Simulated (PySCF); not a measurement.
**C₃H₆ClFSi: geometry relaxation**

The run: geometry relaxation of C₃H₆ClFSi, SMILES F[Si]1(Cl)CCC1. Method and program: PBE0-D3(BJ)/def2-SVP geometry optimisation, gas phase (PySCF 2.14.0).

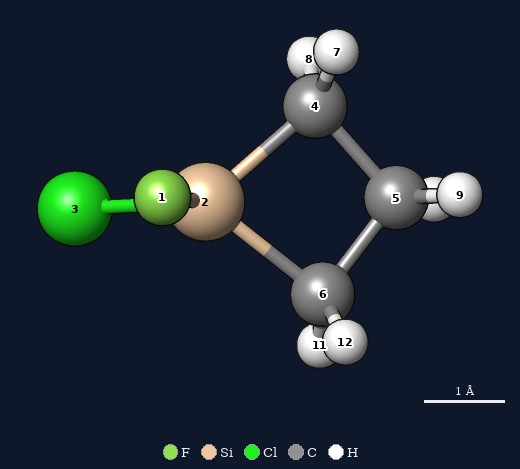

Figure 1. The structure as given in the input (ball-and-stick view, seen on its broad side; atoms are numbered from 1 in the order of the input).

## Input file
```
{"job": {"xc": "PBE0", "basis": "def2-SVP", "d3": "d3bj", "grid": 1, "shake": 0.01, "kind": "geom"}, "charge": 0, "multiplicity": 1}
F      2.554660    -0.306750     0.220090
Si     1.141760    -0.190980    -0.619310
Cl     1.661980    -0.410900    -2.541870
C     -0.254230    -1.153440     0.167990
C     -1.003680     0.157730     0.544890
C     -0.014170     1.208030    -0.028830
H     -0.019170    -1.767100     1.034110
H     -0.865540    -1.771820    -0.499050
H     -1.109780     0.272920     1.652150
H     -1.989840     0.239840     0.113760
H     -0.466260     1.822930    -0.788290
H      0.403960     1.871250     0.735340
```

The first line tells a small driver script what to run in PySCF; the rest is the geometry in Å.

Launched with:
```bash
OMP_NUM_THREADS=1 python <driver script> task.json out
```

## The program's output
```
step   0  E = -966.66957510  max force = 0.041155
step   1  E = -966.67393805  max force = 0.017452
step   2  E = -966.67587432  max force = 0.005847
step   3  E = -966.67622589  max force = 0.000801
step   4  E = -966.67625764  max force = 0.001053
step   5  E = -966.67627631  max force = 0.000830
step   6  E = -966.67628538  max force = 0.000372
optimisation converged
```

## Trajectory as extended XYZ (Å, eV, eV/Å), 7 frames, from step=0 to step=6
```
12
Properties=species:S:1:pos:R:3:forces:R:3 step=0 energy=-26304.41896
F     2.5547   -0.3068    0.2201   -0.5914   0.1208  -0.3563
Si    1.1418   -0.1910   -0.6193   -0.3082   0.5686   2.1163
Cl    1.6620   -0.4109   -2.5419    0.1182  -0.1077  -1.0123
C    -0.2542   -1.1534    0.1680   -0.8054  -0.4791  -0.2336
C    -1.0037    0.1577    0.5449    1.4503   0.0415   0.7717
C    -0.0142    1.2080   -0.0288    0.4158  -0.1437   0.1154
H    -0.0192   -1.7671    1.0341    0.2955  -0.3266   0.2940
H    -0.8655   -1.7718   -0.4990    0.0477  -0.2480  -0.1831
H    -1.1098    0.2729    1.6522    0.0229  -0.1177  -0.5756
H    -1.9898    0.2398    0.1138   -0.6051  -0.0439  -0.3512
H    -0.4663    1.8229   -0.7883   -0.2172   0.5782  -0.6546
H     0.4040    1.8713    0.7353    0.1769   0.1577   0.0693
12
Properties=species:S:1:pos:R:3:forces:R:3 step=1 energy=-26304.53768
F     2.4310    0.2243    0.7931    0.4227  -0.2480   0.1654
Si    1.2464   -0.0389   -0.2628   -0.8974   0.2065  -0.7911
Cl    1.9950   -0.2874   -2.1753    0.2259   0.0319   0.1918
C    -0.1364   -1.2330    0.1605    0.0903   0.0184   0.4389
C    -1.0537    0.0224    0.3215   -0.1155   0.0897   0.1619
C    -0.1273    1.2137   -0.0834   -0.0747   0.0404  -0.0052
H    -0.0120   -1.8351    1.0755   -0.0691   0.0701  -0.0194
H    -0.4722   -1.9088   -0.6352    0.1685  -0.0337  -0.1560
H    -1.4186    0.1286    1.3546    0.0684  -0.0207   0.0201
H    -1.9526   -0.0244   -0.3118    0.0755  -0.0845  -0.0648
H    -0.4834    1.7681   -0.9648    0.1604  -0.0903  -0.0460
H     0.0472    1.9475    0.7153   -0.0552   0.0202   0.1044
12
Properties=species:S:1:pos:R:3:forces:R:3 step=2 energy=-26304.59037
F     2.4359    0.1581    0.7717    0.1739  -0.0836   0.0159
Si    1.2254   -0.0260   -0.2854   -0.3007   0.0185  -0.2546
Cl    2.0258   -0.2734   -2.1738    0.0921   0.0526   0.1186
C    -0.1339   -1.2231    0.1706    0.0389  -0.0156   0.1442
C    -1.0623    0.0253    0.3253   -0.0804   0.0188   0.0355
C    -0.1423    1.2247   -0.0809   -0.0485   0.0318   0.0893
H    -0.0062   -1.8156    1.0893    0.0089   0.0366  -0.0129
H    -0.4426   -1.9078   -0.6319    0.0314   0.0020  -0.0368
H    -1.4254    0.1280    1.3592    0.0371   0.0062  -0.0115
H    -1.9534   -0.0438   -0.3157    0.0252  -0.0062  -0.0326
H    -0.4785    1.7771   -0.9692    0.0311  -0.0446  -0.0438
H     0.0210    1.9538    0.7278   -0.0089  -0.0163  -0.0112
12
Properties=species:S:1:pos:R:3:forces:R:3 step=3 energy=-26304.59994
F     2.4436    0.1274    0.7551    0.0209  -0.0040  -0.0215
Si    1.2148   -0.0181   -0.2948    0.0079  -0.0229   0.0121
Cl    2.0530   -0.2402   -2.1658    0.0151   0.0321   0.0260
C    -0.1295   -1.2204    0.1779   -0.0303   0.0008  -0.0350
C    -1.0701    0.0216    0.3265   -0.0075  -0.0125  -0.0109
C    -0.1566    1.2260   -0.0786   -0.0093   0.0076   0.0412
H     0.0080   -1.8054    1.0984    0.0278   0.0113   0.0090
H    -0.4270   -1.9101   -0.6258   -0.0207  -0.0050   0.0173
H    -1.4323    0.1270    1.3593   -0.0047  -0.0060   0.0033
H    -1.9556   -0.0572   -0.3211    0.0068   0.0031  -0.0048
H    -0.4850    1.7713   -0.9742   -0.0082  -0.0164  -0.0184
H     0.0002    1.9552    0.7303    0.0023   0.0117  -0.0185
12
Properties=species:S:1:pos:R:3:forces:R:3 step=4 energy=-26304.60080
F     2.4465    0.1260    0.7531   -0.0124   0.0025  -0.0109
Si    1.2143   -0.0151   -0.2945    0.0297  -0.0115   0.0320
Cl    2.0633   -0.2192   -2.1615    0.0006   0.0154  -0.0015
C    -0.1275   -1.2211    0.1782   -0.0225   0.0025  -0.0541
C    -1.0721    0.0177    0.3265    0.0117  -0.0023   0.0000
C    -0.1618    1.2248   -0.0780    0.0024  -0.0031   0.0301
H     0.0160   -1.8032    1.0995    0.0212   0.0074   0.0090
H    -0.4261   -1.9129   -0.6233   -0.0124  -0.0101   0.0208
H    -1.4354    0.1220    1.3591   -0.0081  -0.0067  -0.0014
H    -1.9558   -0.0640   -0.3230    0.0008   0.0041  -0.0011
H    -0.4900    1.7650   -0.9770   -0.0052  -0.0120  -0.0091
H    -0.0079    1.9573    0.7282   -0.0058   0.0137  -0.0137
12
Properties=species:S:1:pos:R:3:forces:R:3 step=5 energy=-26304.60131
F     2.4471    0.1310    0.7550   -0.0250   0.0027   0.0083
Si    1.2149   -0.0094   -0.2925    0.0216   0.0066   0.0151
Cl    2.0736   -0.1897   -2.1568   -0.0083  -0.0016  -0.0185
C    -0.1228   -1.2227    0.1762   -0.0050  -0.0003  -0.0427
C    -1.0734    0.0109    0.3262    0.0153   0.0039   0.0064
C    -0.1691    1.2226   -0.0767    0.0145  -0.0032   0.0233
H     0.0300   -1.8006    1.0990    0.0089   0.0057   0.0064
H    -0.4225   -1.9190   -0.6207    0.0006  -0.0115   0.0143
H    -1.4392    0.1120    1.3583   -0.0054  -0.0068  -0.0023
H    -1.9551   -0.0741   -0.3253   -0.0041   0.0015   0.0007
H    -0.4981    1.7549   -0.9804    0.0005  -0.0072  -0.0041
H    -0.0219    1.9612    0.7250   -0.0134   0.0102  -0.0069
12
Properties=species:S:1:pos:R:3:forces:R:3 step=6 energy=-26304.60156
F     2.4447    0.1410    0.7597   -0.0188   0.0024   0.0175
Si    1.2156   -0.0015   -0.2907    0.0062   0.0143  -0.0068
Cl    2.0792   -0.1629   -2.1545   -0.0104  -0.0085  -0.0176
C    -0.1155   -1.2243    0.1732    0.0087  -0.0038  -0.0191
C    -1.0735    0.0031    0.3257    0.0063   0.0040   0.0046
C    -0.1771    1.2209   -0.0750    0.0162   0.0010   0.0158
H     0.0465   -1.7973    1.0977   -0.0001   0.0043   0.0033
H    -0.4140   -1.9263   -0.6189    0.0078  -0.0081   0.0050
H    -1.4421    0.0992    1.3574   -0.0001  -0.0046  -0.0014
H    -1.9538   -0.0859   -0.3272   -0.0043  -0.0009   0.0018
H    -0.5073    1.7456   -0.9829    0.0027  -0.0037  -0.0014
H    -0.0392    1.9655    0.7228   -0.0142   0.0037  -0.0016
```

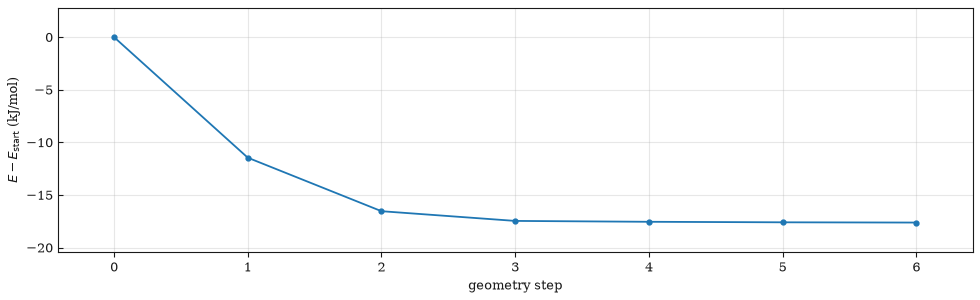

Figure 2. Progress of the relaxation, step by step (steps are counted from 0).

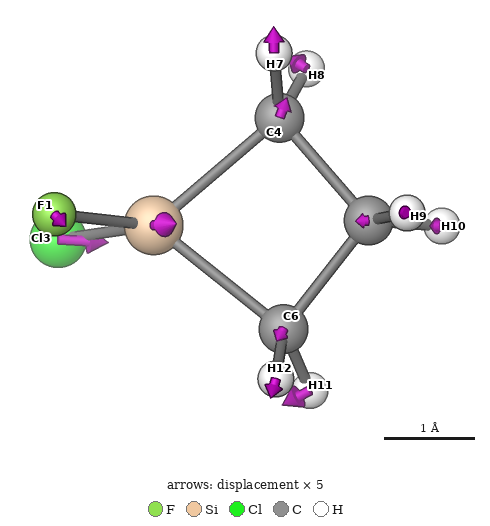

Figure 3. The starting structure with the displacements as pink arrows, magnified 5 times (ball-and-stick view, seen at a tilt). The two geometries are laid on each other by the best rigid fit. The largest move after the best rigid fit is that of Cl3, 0.12 Å. Largest moves by element: Cl 0.12 Å, Si 0.09 Å, H 0.08 Å, C 0.05 Å, F 0.04 Å. Distances before and after: Si2–Cl3 2.004 → 2.061 Å, Si2–C6 1.908 → 1.865 Å, F1–Si2 1.648 → 1.623 Å, C5–H10 1.079 → 1.100 Å. Among the angles that change: Si2–C4–C5 91.6° → 87.0°, Cl3–Si2–C4 122.8° → 118.2°, Cl3–Si2–C6 122.3° → 118.0°. Over 6 geometry steps the energy falls by 17.6 kJ/mol. Largest force component: 2.1 eV/Å at the start, 0.019 eV/Å at the end. (Atoms are counted from 1 in the order of the input.)

## Results in brief

```csv
quantity,value
outcome,converged
total energy,−966.676285 hartree
dipole moment,2.38 D
point group,Cs
hardware,"1 CPU thread, shared host"
wall time,39 s
peak memory,0.49 GiB
```

Hardware: one thread of Arm Neoverse V1. The machine was shared with other jobs.
